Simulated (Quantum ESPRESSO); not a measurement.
# OCH3 on Zr(0001), fcc start, 2x2 cell: photoemission fingerprints, part 2 of 7

What would XPS and UPS show for OCH3 on Zr(0001), fcc start, 2x2 cell?

Quantum ESPRESSO 7.5; DFT, PBE, plane waves, ultrasoft GBRV pseudopotentials, scalar-relativistic.

So far, work function, upper face (eV): step 3 (the clean face: planar potential) 4.16.

## Step 4: Projected DOS and spectra

projwfc.x splits the states by atom and shell, which the spectra need, since each shell has its own cross section.

projwfc.in reads:

```
&projwfc
  prefix = 'pes'
  outdir = './tmp'
  filpdos = 'pes'
  ngauss = 0
  degauss = 0.00735
  DeltaE = 0.05
  Emin = -25.75
  Emax = 16.25
/
```

On the command line:

```
$ OMP_NUM_THREADS=1 mpirun -n 4 projwfc.x -in projwfc.in > projwfc.out
```

What it wrote:

```text
[banner, memory and clock lines left out]
Program PROJWFC v.7.5 starts

          URL

     ./tmp/pes.save/

     IMPORTANT: XC functional enforced from input :
     Exchange-correlation= PBE
                           (   1   4   3   4   0   0   0)
     Any further DFT definition will be discarded
     Please, verify this is what you really want

     Check: negative core charge=   -0.000001

     negative rho (up, down):  2.405E-01 0.000E+00

     Adding external electric field

     Computed dipole along edir(3) :
        Dipole                0.0021 Ry au,          0.0053 Debye
        Dipole field          0.0000 Ry au,

        Potential amp.       -0.0016 Ry
        Total length         41.2807 bohr

     Gaussian broadening (read from input): ngauss,degauss=   0    0.007350

     Calling projwave ....
     one sub-group per band group will be used

     linear algebra parallelized on   4 procs

  Problem Sizes
  natomwfc =           52
  nx       =           26
  nbnd     =           36
  nkstot   =          164
  npwx     =         1573
  nkb      =           72

     Atomic states used for projection
     (read from pseudopotential files):

     state #   1: atom   1 (Zr ), wfc  1 (l=0 m= 1)
     state #   2: atom   1 (Zr ), wfc  2 (l=1 m= 1)
     state #   3: atom   1 (Zr ), wfc  2 (l=1 m= 2)
     state #   4: atom   1 (Zr ), wfc  2 (l=1 m= 3)
     state #   5: atom   1 (Zr ), wfc  3 (l=2 m= 1)
     state #   6: atom   1 (Zr ), wfc  3 (l=2 m= 2)
     state #   7: atom   1 (Zr ), wfc  3 (l=2 m= 3)
     state #   8: atom   1 (Zr ), wfc  3 (l=2 m= 4)
     state #   9: atom   1 (Zr ), wfc  3 (l=2 m= 5)
     state #  10: atom   1 (Zr ), wfc  4 (l=0 m= 1)
     state #  11: atom   1 (Zr ), wfc  5 (l=1 m= 1)
     state #  12: atom   1 (Zr ), wfc  5 (l=1 m= 2)
     state #  13: atom   1 (Zr ), wfc  5 (l=1 m= 3)
     state #  14: atom   2 (Zr ), wfc  1 (l=0 m= 1)
     state #  15: atom   2 (Zr ), wfc  2 (l=1 m= 1)
     state #  16: atom   2 (Zr ), wfc  2 (l=1 m= 2)
[...]
state #  45: atom   4 (Zr ), wfc  3 (l=2 m= 2)
     state #  46: atom   4 (Zr ), wfc  3 (l=2 m= 3)
     state #  47: atom   4 (Zr ), wfc  3 (l=2 m= 4)
     state #  48: atom   4 (Zr ), wfc  3 (l=2 m= 5)
     state #  49: atom   4 (Zr ), wfc  4 (l=0 m= 1)
     state #  50: atom   4 (Zr ), wfc  5 (l=1 m= 1)
     state #  51: atom   4 (Zr ), wfc  5 (l=1 m= 2)
     state #  52: atom   4 (Zr ), wfc  5 (l=1 m= 3)

 k =   0.0000000000  0.0000000000  0.0000000000
==== e(   1) =   -44.79902 eV ====
     psi = 0.889*[#  40]+0.064*[#  37]+0.014*[#  36]+0.009*[#  27]+0.008*[#  49]
          +0.007*[#  44]+0.003*[#  23]+0.002*[#  24]+0.002*[#  31]
    |psi|^2 = 1.000
==== e(   2) =   -44.72242 eV ====
     psi = 0.861*[#   1]+0.071*[#  24]+0.024*[#  14]+0.019*[#  23]+0.008*[#  10]
          +0.006*[#   5]+0.004*[#  37]+0.003*[#  36]+0.002*[#  18]+0.001*[#  27]

    |psi|^2 = 1.000
==== e(   3) =   -44.46232 eV ====
     psi = 0.784*[#  27]+0.066*[#  14]+0.051*[#  24]+0.040*[#  50]+0.013*[#  49]
          +0.009*[#  40]+0.007*[#  23]+0.007*[#  37]+0.006*[#  31]+0.005*[#  10]
          +0.005*[#  11]+0.003*[#  44]+0.002*[#   1]+0.002*[#  36]
    |psi|^2 = 1.000
==== e(   4) =   -44.36016 eV ====
     psi = 0.772*[#  14]+0.076*[#  27]+0.044*[#  11]+0.039*[#  37]+0.024*[#   1]
          +0.011*[#  10]+0.011*[#  18]+0.006*[#  36]+0.005*[#  31]+0.005*[#   5]
          +0.003*[#  50]+0.002*[#  40]
    |psi|^2 = 1.000
==== e(   5) =   -23.08904 eV ====
     psi = 0.338*[#   2]+0.280*[#  41]+0.190*[#  15]+0.151*[#  28]+0.013*[#  24]
          +0.012*[#  37]+0.007*[#  11]+0.006*[#  50]
    |psi|^2 = 1.000
==== e(   6) =   -22.99878 eV ====
     psi = 0.484*[#  41]+0.347*[#   2]+0.075*[#  15]+0.059*[#  28]+0.007*[#  50]
          +0.006*[#  11]+0.006*[#  36]+0.005*[#  23]+0.004*[#  37]+0.003*[#  24]

    |psi|^2 = 1.000
==== e(   7) =   -22.51627 eV ====
     psi = 0.468*[#  28]+0.178*[#  41]+0.162*[#  15]+0.158*[#   2]+0.010*[#  23]
          +0.006*[#  49]+0.005*[#  36]+0.005*[#  24]+0.003*[#  37]+0.002*[#  10]

    |psi|^2 = 1.000
==== e(   8) =   -22.42238 eV ====
     psi = 0.940*[#  42]+0.039*[#  51]+0.013*[#  29]+0.008*[#  43]
    |psi|^2 = 1.000
==== e(   9) =   -22.42238 eV ====
     psi = 0.940*[#  43]+0.039*[#  52]+0.013*[#  30]+0.008*[#  42]
    |psi|^2 = 1.000
==== e(  10) =   -22.36063 eV ====
     psi = 0.787*[#   4]+0.142*[#   3]+0.032*[#  13]+0.027*[#  17]+0.006*[#  12]
          +0.005*[#  16]
    |psi|^2 = 1.000
==== e(  11) =   -22.36063 eV ====
     psi = 0.787*[#   3]+0.142*[#   4]+0.032*[#  12]+0.027*[#  16]+0.006*[#  13]
          +0.005*[#  17]
    |psi|^2 = 1.000
==== e(  12) =   -22.16814 eV ====
     psi = 0.528*[#  15]+0.279*[#  28]+0.129*[#   2]+0.031*[#  41]+0.012*[#  10]
          +0.006*[#  49]+0.005*[#  37]+0.003*[#  36]+0.002*[#  50]+0.002*[#  11]
          +0.002*[#  24]
    |psi|^2 = 1.000
==== e(  13) =   -22.12868 eV ====
     psi = 0.550*[#  29]+0.313*[#  30]+0.052*[#  16]+0.029*[#  17]+0.023*[#  38]
          +0.013*[#  39]+0.007*[#  42]+0.004*[#  43]+0.003*[#   3]+0.002*[#   4]
          +0.001*[#  25]
    |psi|^2 = 1.000
==== e(  14) =   -22.12868 eV ====
     psi = 0.550*[#  30]+0.313*[#  29]+0.052*[#  17]+0.029*[#  16]+0.023*[#  39]
          +0.013*[#  38]+0.007*[#  43]+0.004*[#  42]+0.003*[#   4]+0.002*[#   3]
          +0.001*[#  26]
    |psi|^2 = 1.000
==== e(  15) =   -22.03861 eV ====
     psi = 0.831*[#  16]+0.080*[#  29]+0.038*[#  25]+0.024*[#   3]+0.015*[#  17]
          +0.006*[#  38]+0.003*[#  12]+0.001*[#  30]
    |psi|^2 = 1.000
==== e(  16) =   -22.03861 eV ====
     psi = 0.831*[#  17]+0.080*[#  30]+0.038*[#  26]+0.024*[#   4]+0.015*[#  16]
          +0.006*[#  39]+0.003*[#  13]+0.001*[#  29]
    |psi|^2 = 1.000
[...]
psi = 0.276*[#  23]+0.274*[#  36]+0.152*[#  10]+0.140*[#  49]+0.037*[#  14]
          +0.034*[#  27]+0.024*[#  50]+0.023*[#  11]+0.012*[#   1]+0.010*[#  40]
          +0.005*[#  37]+0.005*[#  24]+0.003*[#   2]+0.002*[#  41]
[...]
psi = 0.249*[#  49]+0.226*[#  10]+0.122*[#  37]+0.114*[#  24]+0.071*[#  36]
          +0.068*[#  23]+0.029*[#   1]+0.028*[#  40]+0.020*[#  44]+0.020*[#   5]
          +0.015*[#  14]+0.014*[#  27]+0.005*[#  15]+0.005*[#  28]+0.004*[#  18]
          +0.004*[#  31]+0.002*[#  50]+0.002*[#   2]+0.002*[#  41]+0.001*[#  11]

[...]
+0.100*[#  44]+0.042*[#  18]+0.036*[#  31]+0.034*[#  36]+0.032*[#  11]
          +0.029*[#  50]+0.029*[#  23]+0.018*[#   1]+0.017*[#  40]+0.011*[#  27]
          +0.010*[#  14]+0.007*[#  15]+0.006*[#  28]
[...]
+0.063*[#  23]+0.042*[#  50]+0.041*[#  11]+0.037*[#  49]+0.026*[#  10]
[...]
+0.005*[#  36]+0.004*[#  30]+0.003*[#  37]+0.003*[#  10]
[...]
psi = 0.947*[#  42]+0.038*[#  51]+0.014*[#  29]
[...]
+0.006*[#  41]+0.003*[#  10]
[...]
psi = 0.929*[#   3]+0.037*[#  12]+0.033*[#  16]
[...]
+0.001*[#  24]
[...]
+0.002*[#  25]+0.002*[#  51]
[...]
+0.003*[#  12]
[...]
+0.005*[#  37]+0.003*[#   2]+0.002*[#  41]
[...]
+0.001*[#  33]
[...]
+0.002*[#  39]+0.002*[#  26]+0.001*[#  20]
[...]
+0.002*[#  13]+0.002*[#  41]
[...]
+0.003*[#  15]+0.002*[#  13]+0.001*[#  27]
[...]
+0.001*[#  13]+0.001*[#  23]
[...]
+0.001*[#  15]+0.001*[#  47]+0.001*[#  49]+0.001*[#  34]
[...]
+0.003*[#  15]+0.003*[#  44]+0.002*[#  23]
[...]
+0.001*[#  26]+0.001*[#  39]+0.001*[#  47]
[...]
+0.031*[#  35]+0.008*[#   6]+0.002*[#  12]+0.001*[#  25]
[...]
+0.002*[#  28]+0.001*[#  26]
[...]
+0.001*[#  51]
[...]
+0.001*[#  33]
[...]
+0.002*[#  51]+0.001*[#  12]
[...]
+0.002*[#   5]+0.002*[#  44]+0.002*[#  37]+0.002*[#  24]
[...]
+0.051*[#  48]+0.013*[#  22]+0.003*[#  35]
[...]
+0.003*[#  38]+0.002*[#  25]+0.001*[#  20]+0.001*[#  21]
[...]
k =   0.0000000000  0.1283000598  0.0000000000
[...]
+0.007*[#  36]+0.005*[#  44]+0.002*[#  31]
[...]
+0.003*[#  30]+0.003*[#  24]+0.002*[#  39]+0.001*[#  26]
[...]
psi = 0.947*[#  42]+0.036*[#  51]+0.016*[#  29]
[...]
psi = 0.926*[#   3]+0.038*[#  16]+0.034*[#  12]
[...]
+0.003*[#  50]+0.001*[#  10]+0.001*[#  26]+0.001*[#  31]
[...]
+0.001*[#  31]+0.001*[#  49]
[...]
+0.002*[#  25]+0.002*[#  51]
[...]
+0.001*[#   7]+0.001*[#  46]
[...]
+0.001*[#   1]+0.001*[#  40]
[...]
+0.003*[#  36]+0.002*[#  14]+0.002*[#  23]+0.001*[#  33]
[...]
k =   0.0000000000  0.1924500897  0.0000000000
[...]
+0.003*[#  24]+0.002*[#  23]+0.002*[#  10]+0.001*[#  44]
[...]
psi = 0.946*[#  42]+0.032*[#  51]+0.019*[#  29]+0.001*[#  48]
[...]
psi = 0.922*[#   3]+0.045*[#  16]+0.030*[#  12]+0.001*[#   9]
[...]
k =   0.0000000000  0.2566001197  0.0000000000
[...]
psi = 0.946*[#  42]+0.028*[#  51]+0.023*[#  29]+0.002*[#  48]
[...]
psi = 0.917*[#   3]+0.052*[#  16]+0.026*[#  12]+0.002*[#   9]
[...]
k =   0.0000000000  0.3207501496  0.0000000000
[...]
psi = 0.946*[#  42]+0.027*[#  29]+0.023*[#  51]+0.002*[#  48]
[...]
psi = 0.913*[#   3]+0.060*[#  16]+0.021*[#  12]+0.002*[#   9]
[...]
k =   0.0000000000  0.3849001795  0.0000000000
[...]
psi = 0.946*[#  42]+0.031*[#  29]+0.019*[#  51]+0.001*[#  48]
[...]
k =   0.0000000000  0.4490502094  0.0000000000
[...]
psi = 0.946*[#  42]+0.034*[#  29]+0.016*[#  51]
[...]
+0.002*[#  28]+0.002*[#  43]+0.001*[#  11]+0.001*[#  27]
[...]
+0.002*[#  44]+0.002*[#  14]+0.001*[#  33]+0.001*[#  43]
[...]
+0.001*[#  30]+0.001*[#  27]
[...]
+0.002*[#  51]+0.002*[#  12]
[...]
+0.004*[#  25]+0.003*[#   6]
[...]
k =   0.0000000000  0.5132002393  0.000000
[... cut ...]
00
[...]
+0.002*[#  52]+0.002*[#  14]+0.002*[#  28]+0.001*[#  41]
[...]
+0.002*[#  29]
[...]
+0.002*[#  50]
[...]
+0.001*[#  40]+0.001*[#  14]+0.001*[#  46]
[...]
+0.001*[#  29]
[...]
+0.001*[#  40]+0.001*[#  28]
[...]
+0.002*[#  10]+0.002*[#  15]+0.001*[#  28]+0.001*[#  29]
[...]
+0.001*[#   8]+0.001*[#  22]+0.001*[#  52]
[...]
+0.001*[#  37]+0.001*[#  49]
[...]
+0.001*[#  36]+0.001*[#  23]+0.001*[#  24]+0.001*[#  39]
[...]
+0.001*[#  23]
[...]
k =  -0.5000000000  0.6094252842  0.0000000000
[...]
+0.003*[#  47]+0.002*[#  32]+0.001*[#  44]
[...]
+0.002*[#  40]+0.002*[#  19]
[...]
+0.002*[#  21]+0.002*[#  32]+0.001*[#  36]
[...]
+0.002*[#  17]+0.001*[#  36]+0.001*[#  44]
[...]
+0.002*[#  19]+0.001*[#  17]
[...]
+0.001*[#  18]+0.001*[#  22]+0.001*[#  32]+0.001*[#  35]
[...]
+0.001*[#  36]+0.001*[#  15]+0.001*[#  19]+0.001*[#  22]
[...]
+0.002*[#  25]+0.002*[#  38]+0.001*[#  50]
[...]
+0.001*[#  32]
[...]
|psi|^2 = 1.000
==== e(  12) =   -22.51942 eV ====
     psi = 0.340*[#  16]+0.178*[#   2]+0.163*[#  28]+0.125*[#   4]+0.041*[#  29]
[...]
+0.001*[#  21]+0.001*[#  31]+0.001*[#  50]
    |psi|^2 = 1.000
==== e(  13) =   -22.44280 eV ====
     psi = 0.476*[#  30]+0.128*[#  28]+0.122*[#  17]+0.072*[#  15]+0.067*[#  16]
[...]
+0.001*[#  37]
    |psi|^2 = 1.000
==== e(  14) =   -22.35096 eV ====
     psi = 0.346*[#  30]+0.253*[#  28]+0.159*[#  17]+0.116*[#  16]+0.027*[#  41]
[...]
+0.002*[#  26]+0.001*[#  29]+0.001*[#  50]+0.001*[#  52]
    |psi|^2 = 1.000
==== e(  15) =   -22.26456 eV ====
     psi = 0.578*[#  17]+0.179*[#  28]+0.071*[#   2]+0.063*[#  16]+0.022*[#  15]
[...]
+0.001*[#   3]+0.001*[#  10]
    |psi|^2 = 1.000
==== e(  16) =   -22.22337 eV ====
     psi = 0.654*[#  15]+0.107*[#  28]+0.061*[#  30]+0.046*[#   3]+0.033*[#   4]
[...]
+0.002*[#  43]+0.001*[#  11]+0.001*[#  38]
    |psi|^2 = 1.000
==== e(  17) =     2.18492 eV ====
     psi = 0.095*[#   6]+0.086*[#  25]+0.085*[#  19]+0.084*[#  38]+0.069*[#  32]
[...]
+0.001*[#  33]
    |psi|^2 = 0.999
==== e(  18) =     2.26771 eV ====
     psi = 0.250*[#  19]+0.155*[#  32]+0.068*[#   6]+0.048*[#   9]+0.039*[#  12]
[...]
+0.020*[#  23]+0.020*[#  10]+0.020*[#  48]+0.019*[#  31]+0.019*[#  51]
          +0.016*[#  20]+0.017*[#  22]+0.016*[#  36]+0.015*[#  33]+0.013*[#  21]
          +0.012*[#  47]+0.012*[#   7]+0.011*[#  35]+0.011*[#  24]+0.010*[#  49]
          +0.009*[#  34]+0.007*[#  37]+0.007*[#  11]+0.005*[#   5]+0.004*[#   1]
          +0.004*[#  14]+0.004*[#  46]+0.004*[#  50]+0.004*[#   3]+0.004*[#  44]
          +0.003*[#  13]+0.003*[#  26]+0.003*[#  27]+0.003*[#  16]+0.002*[#  39]
          +0.002*[#  40]+0.002*[#  29]+0.001*[#  42]+0.001*[#  52]+0.001*[#   2]
          +0.001*[#  15]
    |psi|^2 = 0.999
==== e(  19) =     2.44217 eV ====
     psi = 0.210*[#  32]+0.140*[#  45]+0.097*[#  19]+0.074*[#   6]+0.055*[#  51]
          +0.038*[#  38]+0.030*[#  47]+0.028*[#  20]+0.024*[#  49]+0.022*[#   9]
          +0.022*[#  12]+0.021*[#  33]+0.021*[#  25]+0.021
```

Wall time 4.6 s (4 MPI ranks of Arm Neoverse V1, shared host).

Numbers from this step:

```
zero of energy                                 : Fermi level
share of occupied states in no projected shell : 0.001 of the occupied states in the window
DOS at the Fermi level                         : 7.38 states/eV/cell
```

The DOS has structure finer than the step of the table below, so its rows give means over 2 eV, whole bins alone (the curve runs from -29.1 to 2.77 eV). Peaks (eV: height): total -27.2: 27.1, -26.8: 27.7, -0.8: 8.29, 0.9: 9.7; Zr 4d -0.8: 6.78, 0.4: 6.75, 0.9: 8.3, 1.7: 6.50; Zr 5p -0.7: 1.22, 0.0: 1.36, 0.7: 1.43, 1.4: 1.14; Zr 5s -4.2: 0.465, -3.8: 0.485, -2.7: 0.744, -2.2: 0.688; Zr 4p -27.2: 26.4, -26.8: 26.9.

DOS against E, zero at the Fermi level; means over each step; values in states/eV/cell:

| E (eV) | total | Zr 4d | Zr 5p | Zr 5s | Zr 4p |
| --- | --- | --- | --- | --- | --- |
| -28 | 3.90 | 0.0330 | 0.0559 | 0.0192 | 3.79 |
| -26 | 8.11 | 0.0550 | 0.165 | 0.0268 | 7.86 |
| -24 | 0 | 0 | 0 | 0 | 0 |
| -22 | 0 | 0 | 0 | 0 | 0 |
| -20 | 0 | 0 | 0 | 0 | 0 |
| -18 | 0 | 0 | 0 | 0 | 0 |
| -16 | 0 | 0 | 0 | 0 | 0 |
| -14 | 0 | 0 | 0 | 0 | 0 |
| -12 | 0 | 0 | 0 | 0 | 0 |
| -10 | 0 | 0 | 0 | 0 | 0 |
| -8 | 0 | 0 | 0 | 0 | 0 |
| -6 | 0.0294 | 9.2e-5 | 0.00415 | 0.0252 | 0 |
| -4 | 0.687 | 0.0783 | 0.275 | 0.334 | 0 |
| -2 | 4.34 | 3.24 | 0.667 | 0.433 | 0 |
| 0 | 6.66 | 5.37 | 1.12 | 0.144 | 0 |

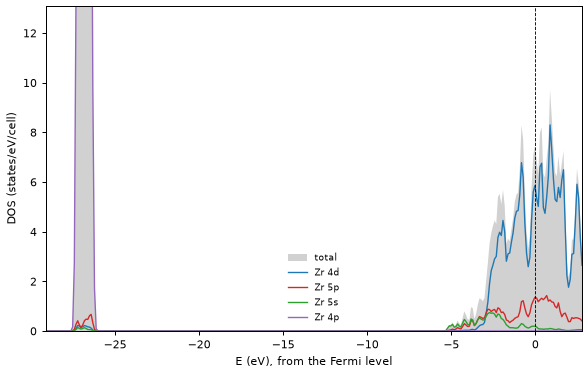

DOS against E. The peaks of deep states run off the scale.

Maxima picked by a test of local sharpness, so broad peaks and shoulders can be missing; peaks within 0.45 eV of a curve's cut are left out. Valence peaks, by row:

| photon energy (eV) | binding energy (eV) | height (% of the maximum within 13 eV) | main shell | its share (%) |
| --- | --- | --- | --- | --- |
| 21.2 | 1.954 | 64.61 | Zr 4d | 99.12 |
| 21.2 | 0.8036 | 100 | Zr 4d | 99.25 |
| 21.2 | 0.1536 | 85.79 | Zr 4d | 99.06 |
| 60 | 26.85 | 219.1 | Zr 4p | 99.51 |
| 60 | 1.954 | 65.81 | Zr 4d | 94.44 |
| 60 | 0.8036 | 100 | Zr 4d | 97.01 |
| 60 | 0.1536 | 92.44 | Zr 4d | 97.43 |
| 600 | 26.8 | 238.5 | Zr 4p | 99.53 |
| 600 | 1.954 | 65.67 | Zr 4d | 95.08 |
| 600 | 0.8036 | 100 | Zr 4d | 97 |
| 600 | 0.1536 | 84.91 | Zr 4d | 96.73 |
| 1487 | 26.8 | 524.5 | Zr 4p | 99.73 |
| 1487 | 1.954 | 67.12 | Zr 4d | 89.12 |
| 1487 | 0.8036 | 100 | Zr 4d | 93.38 |
| 1487 | 0.1536 | 84.31 | Zr 4d | 92.82 |
| 5415 | 26.8 | 1624 | Zr 4p | 99.8 |
| 5415 | 2.154 | 85.16 | Zr 4d | 50.05 |
| 5415 | 0.8036 | 100 | Zr 4d | 72.2 |
| 5415 | 0.1536 | 84.16 | Zr 4d | 71.55 |

Recipe: projected DOS times atomic cross section and asymmetry factor (linear light, 10° from the polarisation), occupied states only, Fermi edge at 300 K, a Lorentzian width of 0.05 eV growing by 0.08 eV per eV of binding energy, and a resolution of 0.1 eV. Each atom is damped by exp[−depth/(λ cos θ)], θ = 60° from the normal, λ from the universal curve. Curves are cut 10 eV under the photon energy, above any shell that the free atom's threshold puts out of reach, or at the lower edge of the window: 11.2 eV at 21.2 eV, 29.2 eV at 60 eV, 29.2 eV at 600 eV, 29.2 eV at 1486.7 eV and 29.2 eV at 5414.7 eV. Matrix elements of the solid and inelastic losses aren't modelled, nor non-dipole terms, which matter above 3 keV.

How the area divides among the shells (%):

| shell | 21.2 eV | 60 eV | 600 eV | 1486.7 eV | 5414.7 eV |
| --- | --- | --- | --- | --- | --- |
| Zr 5s | 0.2 | 1.3 | 0.7 | 0.9 | 1.8 |
| Zr 4p | 0.0 | 76.5 | 78.8 | 88.9 | 95.0 |
| Zr 4d | 98.9 | 22.0 | 20.0 | 9.8 | 2.6 |

At the Fermi level the DOS is 7.38 states/eV a cell, and on the broadened curves Zr 4d holds 78 % of the total there.

[end of part 2 of 7]

[Logs are printed without paths, hosts, clocks, repeated set-up lines and the standing remarks that a program may print on its own settings, such as how far it seeks lower states.]

[Hosts, paths, dates, database ids (printed as entryN), source tags and the programs' standing remarks are cut or masked in the printed files.]

[Maps of the electrostatic potential energy from the unnamed code leave out the sawtooth potential of an applied field or a dipole correction, so their vacuum need not be flat; work functions include it.]
